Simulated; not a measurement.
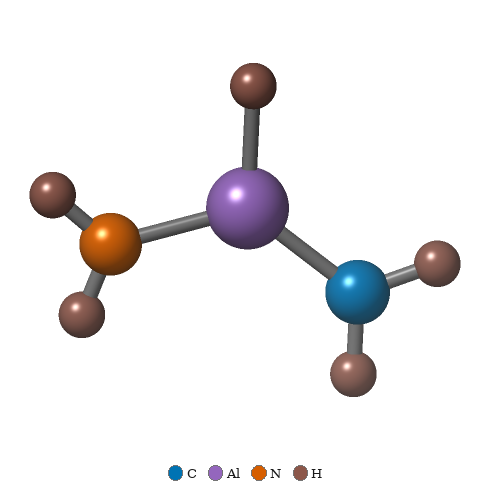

The picture shows a molecular structure as a ball-and-stick model.

Charge −1, singlet. The computed structure is the end point of a PBE0-D4/def2-TZVPD optimisation. No frequency run is at hand to confirm it as a minimum.

### Count the atoms of each element.

CH₅AlN⁻, 8 atoms: 1 carbon, 5 hydrogen, 1 aluminium and 1 nitrogen.

### Which point group does it belong to?

Cs.

Run time: the PBE0-D4/def2-TZVPD run behind this (8 atoms in its input) took 13 s of wall time on 2 threads of Arm Neoverse V2. The host was shared, and the program was a development build.
